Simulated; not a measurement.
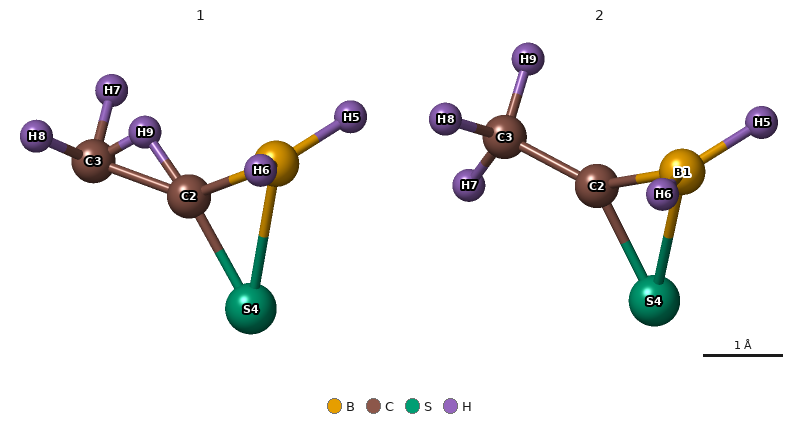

Two geometries of C$_{2}$H$_{5}$BS, drawn at one scale. One is the start of a relaxation, the other its converged end. The picture is a ball-and-stick view, seen at a tilt.

Computed with RKS PBE-D4/def2-SVP. Settings: force threshold 0.03 eV/Å; at most 250 steps.

Question: Which one is relaxed?

Answer: Structure 2 is the relaxed one. The atom that moves furthest after the best rigid fit is H7 (1.33 Å). By element the largest moves are H 1.33 Å, C 0.36 Å, S 0.22 Å, B 0.21 Å. Near-neighbour distances that change, for instance: C2–H9 1.060 → 2.113 Å, C3–H9 0.812 → 1.112 Å, B1–S4 2.129 → 2.161 Å, C2–S4 1.631 → 1.659 Å. Bonds break: C2–H9 (1.06 → 2.11 Å). Bond angles that change, for instance: C2–C3–H9 45.1° → 108.8°, H7–C3–H9 69.9° → 110.1°, H8–C3–H9 98.1° → 104.9°. The energy falls by 201.8 kcal/mol in 15 geometry steps. Largest force component: 20 eV/Å at the start, 0.019 eV/Å at the end.

A run of the calculation behind this (9 atoms in its input) took 36 s (wall time) on 2 threads of Intel Xeon Platinum 8259CL. Launch command: `dft run in.yaml --threads 2 --pin off --events-out ev --progress --plain --max-ram 4352MiB`. The host was shared, and the program was a development build.
